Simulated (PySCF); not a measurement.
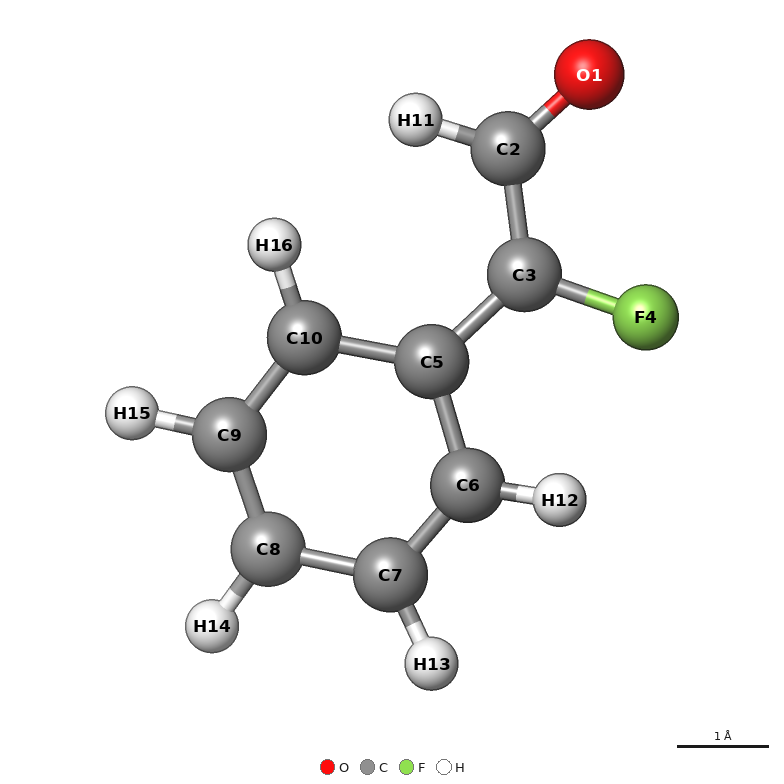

Numbered structure. State: charge −1, singlet. Geometry: a frame of a GFN2-xTB molecular-dynamics simulation, not a minimum.

What are the angles O1–C2–C3, C2–C3–C5, C3–C2–H11, F4–C3–C5, C5–C6–C7, C5–C6–H12, C5–C10–H16, C6–C7–C8, C7–C6–H12, C7–C8–C9, C8–C9–H15, C10–C9–H15?

```csv
angle,degrees
O1–C2–C3,124.9
C2–C3–C5,125.6
C3–C2–H11,114.7
F4–C3–C5,116.2
C5–C6–C7,121.8
C5–C6–H12,114.9
C5–C10–H16,117.3
C6–C7–C8,120.6
C7–C6–H12,123.3
C7–C8–C9,116.3
C8–C9–H15,119.5
C10–C9–H15,115.9
```

The PBE0/pcSseg-1 NMR shielding run behind this (16 atoms in its input) took 1.7 min of wall time on one thread (processor not recorded).
